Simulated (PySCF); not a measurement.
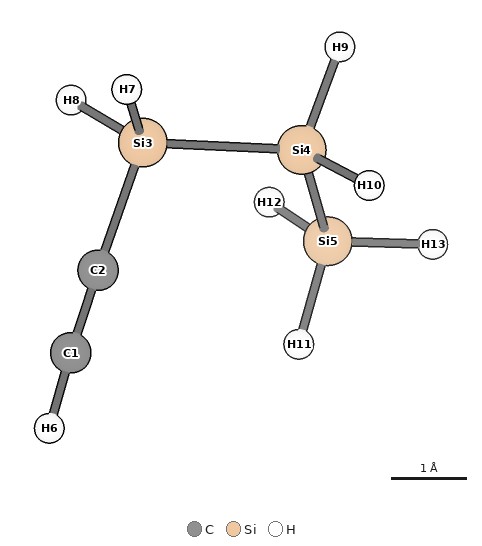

*The input geometry (ball-and-stick view, seen at a tilt; atoms are numbered from 1 in the order of the input).*

Bond lengths as drawn: C–C 1.19 Å, C–H 1.07 Å, C–Si 1.85 Å, H–Si 1.45 to 1.50 Å and Si–Si 2.27 to 2.34 Å.

## C2H8Si3: geometry relaxation

The run: geometry relaxation of C2H8Si3, SMILES C#C[SiH2][SiH2][SiH3]. Method and program: PBE0-D3(BJ)/def2-SVP geometry optimisation, gas phase (PySCF 2.14.0).

The input:
```
{"job": {"xc": "PBE0", "basis": "def2-SVP", "d3": "d3bj", "grid": 1, "shake": 0.01, "kind": "geom"}, "charge": 0, "multiplicity": 1}
C      2.612820     1.556460    -0.511760
C      2.120570     0.560670    -0.076640
Si     1.343820    -0.966260     0.630040
Si    -0.809570    -0.505680     1.194710
Si    -2.196650     0.232690    -0.533470
H      3.006050     2.471120    -0.908420
H      2.256250    -1.358320     1.747550
H      1.509770    -1.993860    -0.403760
H     -1.426590    -1.717340     1.818950
H     -0.861600     0.451960     2.324010
H     -1.683240     1.474410    -1.098810
H     -2.259560    -0.743740    -1.600600
H     -3.606250     0.520990    -0.135220
```

The first line tells a small driver script what to run in PySCF; the rest is the geometry in Å.

Run as:
```bash
OMP_NUM_THREADS=1 python <driver script> task.json out
```

The program's output:
```
step   0  E = -948.62816699  max force = 0.046209
step   1  E = -948.63560848  max force = 0.005342
step   2  E = -948.63613343  max force = 0.002356
step   3  E = -948.63627209  max force = 0.000947
step   4  E = -948.63631942  max force = 0.000764
step   5  E = -948.63634888  max force = 0.000626
step   6  E = -948.63635511  max force = 0.000184
optimisation converged
```

Trajectory as extended XYZ (Å, eV, eV/Å), 7 frames, from step=0 to step=6:
```
13
Properties=species:S:1:pos:R:3:forces:R:3 step=0 energy=-25813.48724
C     2.6128    1.5565   -0.5118    0.8922   2.2219  -0.9655
C     2.1206    0.5607   -0.0766   -1.2952  -2.3762   1.0913
Si    1.3438   -0.9663    0.6300    1.4335   0.5636  -0.2691
Si   -0.8096   -0.5057    1.1947   -1.0247  -0.1725   0.5406
Si   -2.1966    0.2327   -0.5335   -0.2427   0.2247   0.4550
H     3.0061    2.4711   -0.9084    0.1452   0.0832  -0.0490
H     2.2563   -1.3583    1.7475   -0.2681  -0.0676   0.2099
H     1.5098   -1.9939   -0.4038   -0.2152  -0.4592  -0.3472
H    -1.4266   -1.7173    1.8190   -0.0024  -0.2165  -0.1448
H    -0.8616    0.4520    2.3240    0.1607   0.3893   0.1021
H    -1.6832    1.4744   -1.0988    0.3708   0.6169  -0.2500
H    -2.2596   -0.7437   -1.6006    0.0458  -0.7161  -0.6544
H    -3.6063    0.5210   -0.1352    0.0001  -0.0915   0.2811
13
Properties=species:S:1:pos:R:3:forces:R:3 step=1 energy=-25813.68973
C     2.5746    1.5924   -0.5234   -0.1697  -0.1170   0.0649
C     2.0768    0.5739   -0.0774    0.1760  -0.0243   0.0042
Si    1.3524   -0.9650    0.6099   -0.2747   0.0304   0.1254
Si   -0.8639   -0.5203    1.2523    0.1116   0.0286  -0.0910
Si   -2.1043    0.2592   -0.5738   -0.0576  -0.0334   0.0361
H     2.9961    2.4984   -0.9160    0.0499   0.0659  -0.0364
H     2.0880   -1.4111    1.8283    0.1786   0.0066  -0.0457
H     1.3812   -2.0436   -0.4210    0.0417  -0.0024  -0.0215
H    -1.4836   -1.7664    1.7999   -0.0227  -0.0596  -0.0225
H    -0.8585    0.4981    2.3473    0.0105   0.0524  -0.0022
H    -1.5244    1.5222   -1.1237    0.0100  -0.0046   0.0341
H    -2.1304   -0.7701   -1.6621   -0.0046   0.0243   0.0529
H    -3.4983    0.5153   -0.0975   -0.0490   0.0331  -0.0982
13
Properties=species:S:1:pos:R:3:forces:R:3 step=2 energy=-25813.70402
C     2.5523    1.5827   -0.5230   -0.0716   0.0500  -0.0104
C     2.0710    0.5606   -0.0698    0.1087  -0.0075  -0.0021
Si    1.3498   -0.9738    0.6246   -0.1212  -0.0182   0.0728
Si   -0.8661   -0.5207    1.2585    0.0311  -0.0038  -0.0053
Si   -2.1049    0.2658   -0.5698   -0.0252  -0.0034   0.0267
H     2.9641    2.4924   -0.9239    0.0108  -0.0190   0.0028
H     2.1408   -1.4141    1.8136    0.0452   0.0038  -0.0364
H     1.3859   -2.0440   -0.4162    0.0011  -0.0152  -0.0020
H    -1.4930   -1.7698    1.7993   -0.0006  -0.0025  -0.0176
H    -0.8588    0.5041    2.3502    0.0068   0.0095  -0.0125
H    -1.5037    1.5228   -1.1082    0.0139   0.0072   0.0156
H    -2.1204   -0.7627   -1.6551    0.0002  -0.0087   0.0076
H    -3.5110    0.5399   -0.1375    0.0008   0.0078  -0.0390
13
Properties=species:S:1:pos:R:3:forces:R:3 step=3 energy=-25813.70779
C     2.5147    1.5808   -0.5293   -0.0487   0.0387  -0.0084
C     2.0575    0.5512   -0.0684    0.0482  -0.0286   0.0026
Si    1.3434   -0.9852    0.6357   -0.0057   0.0089  -0.0174
Si   -0.8671   -0.5233    1.2701   -0.0174  -0.0049   0.0334
Si   -2.0870    0.2736   -0.5665    0.0148   0.0101  -0.0103
H     2.9116    2.4937   -0.9375    0.0096  -0.0110   0.0019
H     2.1706   -1.4241    1.8001   -0.0065  -0.0019  -0.0039
H     1.3711   -2.0533   -0.4092   -0.0098  -0.0064   0.0076
H    -1.5043   -1.7704    1.8038    0.0023   0.0069  -0.0026
H    -0.8551    0.5058    2.3578    0.0017  -0.0041  -0.0023
H    -1.4575    1.5233   -1.0903    0.0059   0.0012   0.0032
H    -2.0923   -0.7567   -1.6498    0.0029  -0.0074  -0.0050
H    -3.4999    0.5676   -0.1739    0.0026  -0.0015   0.0013
13
Properties=species:S:1:pos:R:3:forces:R:3 step=4 energy=-25813.70908
C     2.4755    1.5797   -0.5375   -0.0284   0.0276  -0.0058
C     2.0418    0.5426   -0.0706    0.0219  -0.0281   0.0007
Si    1.3376   -0.9957    0.6416    0.0307   0.0104  -0.0393
Si   -0.8675   -0.5258    1.2825   -0.0312  -0.0021   0.0381
Si   -2.0620    0.2821   -0.5657    0.0225   0.0107  -0.0201
H     2.8574    2.4964   -0.9512    0.0052  -0.0080   0.0021
H     2.1828   -1.4351    1.7925   -0.0176  -0.0018   0.0076
H     1.3534   -2.0638   -0.4039   -0.0083  -0.0024   0.0071
H    -1.5148   -1.7695    1.8112    0.0010   0.0079   0.0024
H    -0.8511    0.5048    2.3685   -0.0005  -0.0077   0.0026
H    -1.4092    1.5251   -1.0773    0.0000  -0.0017  -0.0022
H    -2.0599   -0.7493   -1.6483    0.0032  -0.0013  -0.0050
H    -3.4783    0.5915   -0.1991    0.0016  -0.0035   0.0115
13
Properties=species:S:1:pos:R:3:forces:R:3 step=5 energy=-25813.70988
C     2.4234    1.5770   -0.5498   -0.0052   0.0070   0.0002
C     2.0210    0.5303   -0.0760    0.0021  -0.0158  -0.0031
Si    1.3308   -1.0096    0.6467    0.0322   0.0026  -0.0293
Si   -0.8685   -0.5288    1.2993   -0.0222   0.0032   0.0193
Si   -2.0255    0.2950   -0.5658    0.0139   0.0067  -0.0123
H     2.7851    2.4990   -0.9698    0.0006  -0.0019   0.0004
H     2.1900   -1.4498    1.7865   -0.0131   0.0012   0.0100
H     1.3305   -2.0792   -0.3973   -0.0025   0.0003   0.0035
H    -1.5298   -1.7671    1.8217   -0.0023   0.0044   0.0027
H    -0.8463    0.5015    2.3850   -0.0006  -0.0067   0.0051
H    -1.3458    1.5296   -1.0624   -0.0047  -0.0015  -0.0042
H    -2.0146   -0.7364   -1.6489    0.0024   0.0034  -0.0024
H    -3.4446    0.6215   -0.2265   -0.0005  -0.0029   0.0101
13
Properties=species:S:1:pos:R:3:forces:R:3 step=6 energy=-25813.71005
C     2.4126    1.5743   -0.5543   -0.0009   0.0001   0.0021
C     2.0176    0.5255   -0.0788    0.0020  -0.0068  -0.0043
Si    1.3299   -1.0136    0.6471    0.0095  -0.0017  -0.0087
Si   -0.8690   -0.5290    1.3030   -0.0057   0.0037   0.0022
Si   -2.0160    0.3003   -0.5662    0.0038   0.0030  -0.0013
H     2.7693    2.4975   -0.9756    0.0001  -0.0004  -0.0004
H     2.1873   -1.4531    1.7884   -0.0039   0.0025   0.0045
H     1.3261   -2.0850   -0.3949    0.0000  -0.0005   0.0017
H    -1.5346   -1.7658    1.8231   -0.0034   0.0015  -0.0002
H    -0.8457    0.4991    2.3905    0.0010  -0.0035   0.0035
H    -1.3332    1.5344   -1.0592   -0.0033   0.0006  -0.0018
H    -2.0027   -0.7294   -1.6509    0.0015   0.0028  -0.0006
H    -3.4357    0.6278   -0.2296   -0.0008  -0.0012   0.0032
```

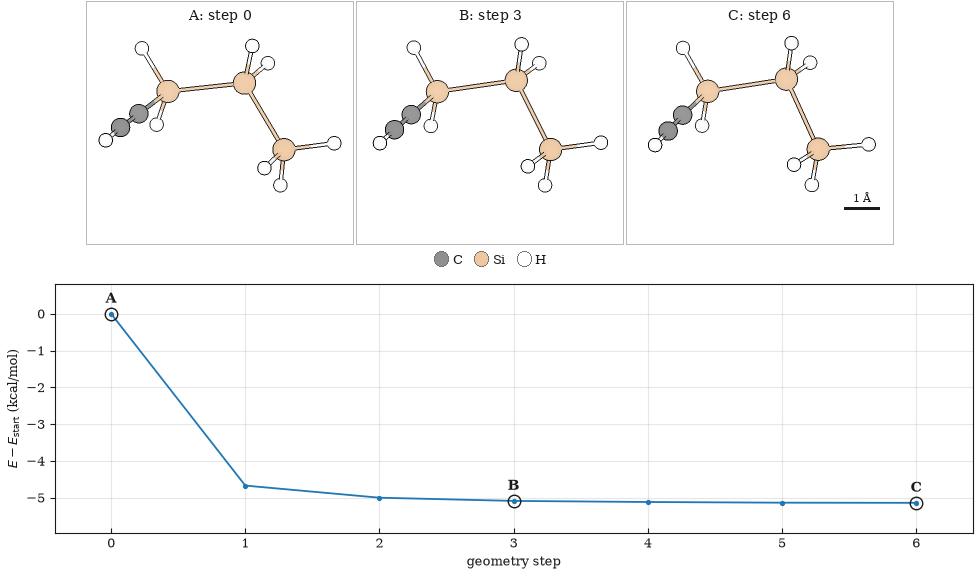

*Frames of the relaxation (ball-and-stick view, seen at a tilt) above the curves, on which the letters mark them (steps are counted from 0).*

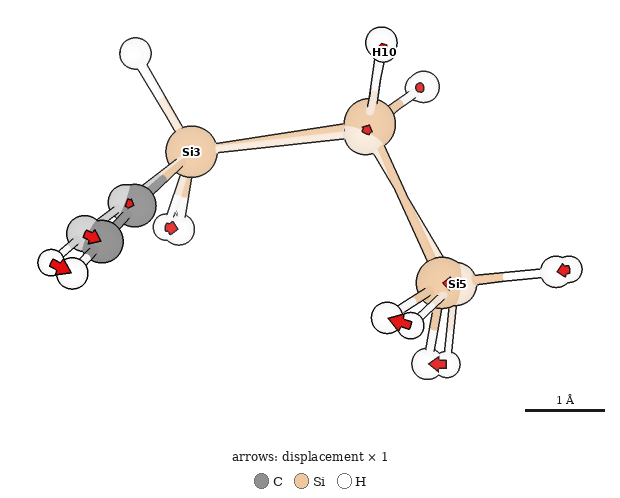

*Start (faint) and end (solid) with the displacements as red arrows, at true length (ball-and-stick view, seen at a tilt). The two geometries are laid on each other by the best rigid fit.*

H11 moves most after the best rigid fit: 0.32 Å. By element the largest moves are H 0.32 Å, C 0.25 Å, Si 0.17 Å. Among the contacts that change: Si3–Si4 2.273 → 2.345 Å, Si5–H12 1.448 → 1.496 Å, Si5–H11 1.458 → 1.494 Å, Si3–H8 1.467 → 1.495 Å. Among the angles that change: Si3–Si4–Si5 116.3° → 108.0°, H9–Si4–H10 101.0° → 108.8°, C2–Si3–H7 104.2° → 109.5°. The energy falls by 5.14 kcal/mol in 6 geometry steps. Largest force component: 2.4 eV/Å at the start, 0.0095 eV/Å at the end. (Atoms are counted from 1 in the order of the input.)

Key numbers:

```csv
quantity,value
outcome,converged
total energy,−948.636355 hartree
dipole moment,0.45 D
point group,C1
hardware,"1 CPU thread, shared host"
wall time,37 s
peak memory,0.53 GiB
```

Hardware: one thread of Intel Xeon Platinum 8488C. The machine was shared with other jobs.
